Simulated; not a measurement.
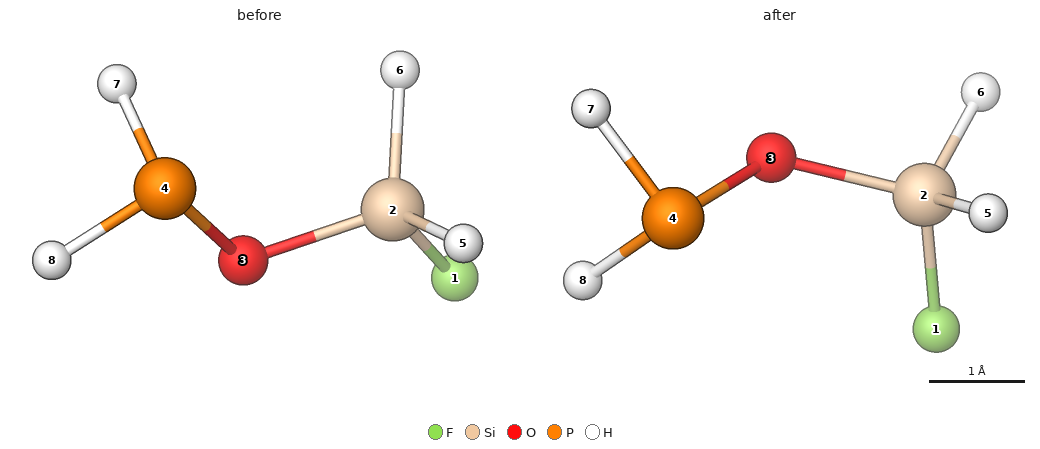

The structure of SiPH4OF (coarse preliminary run) before (left) and after (right) a relaxation, at one scale.

A ball-and-stick model, seen at a tilt.

The start comes from a force field.

The calculation used an electronic-structure code, RKS PBE-D4/def2-SVP.

The input:
```yaml
crystal:
  periodic: [false, false, false]
  atoms:
    - {symbol: F, position_ang: [-1.748900, 1.719300, -0.492500]}
    - {symbol: Si, position_ang: [-0.429500, 1.098600, -0.003300]}
    - {symbol: O, position_ang: [-0.378700, -0.447200, -0.613100]}
    - {symbol: P, position_ang: [1.048700, -1.234200, -0.107800]}
    - {symbol: H, position_ang: [0.709600, 1.917300, -0.519200]}
    - {symbol: H, position_ang: [-0.427800, 1.109600, 1.484000]}
    - {symbol: H, position_ang: [0.473000, -1.819200, 1.081800]}
    - {symbol: H, position_ang: [0.845800, -2.401400, -0.885700]}
basis:
  gaussian: {orbitals: def2-SVP}
hamiltonian: {xc: pbe, dispersion: d4}
relax: {f_tol: 0.03, max_steps: 200}
```

Summarise the run.

Answer. The largest move after the best rigid fit is that of O3, 1.09 Å. Largest moves by element: O 1.09 Å, H 1.06 Å, F 0.76 Å, P 0.34 Å, Si 0.20 Å. Near-neighbour distances that change, for instance: F1–Si2 1.538 → 1.635 Å, P4–H8 1.417 → 1.450 Å, O3–P4 1.707 → 1.698 Å, Si2–O3 1.663 → 1.670 Å. Among the angles between lasting bonds that change: Si2–O3–P4 110.2° → 125.7°, O3–Si2–H6 111.9° → 106.3°, H5–Si2–H6 109.9° → 114.5°. Among other motions, groups turn about Si2–O3 by about 100°, O3–P4 by about 60°. After 14 accepted moves (16 points after the start) the energy has fallen by 0.392 eV. The largest force component goes from 3.3 to 0.027 eV/Å. The line search rejected the trial steps at points 7, 14 of the run, counted from 0. The forces were under the threshold at step 13 (counted from 0), but the run went on from there. The run took of the order of 50 core-seconds on a shared host.

Hardware used: 2 threads of Arm Neoverse V1. The machine was shared with other jobs. The program was a development build.
